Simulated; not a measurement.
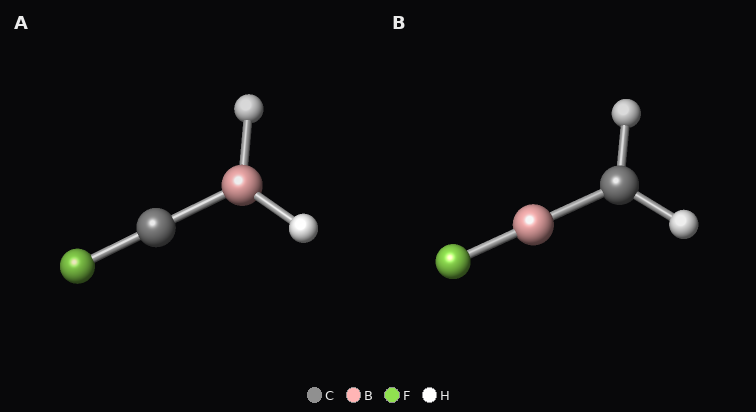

2 stationary structures of one formula. Geometries: PBE0-D4/def2-TZVP. Electronic energies: PBE0-D4/def2-TZVP, without zero-point energy. No frequency run is at hand to confirm each as a minimum.

Rank them by energy, lowest first.

Answer. B is lowest; A lies 331.2 kJ/mol above it (C2v).

Cost: of two timed runs behind this (inputs of 5 atoms), the shorter took 4.7 s of wall time and the longer 6.5 s, on 2 threads of Intel Xeon Platinum 8488C. The hosts were shared, so the times are rough. The program was a development build.
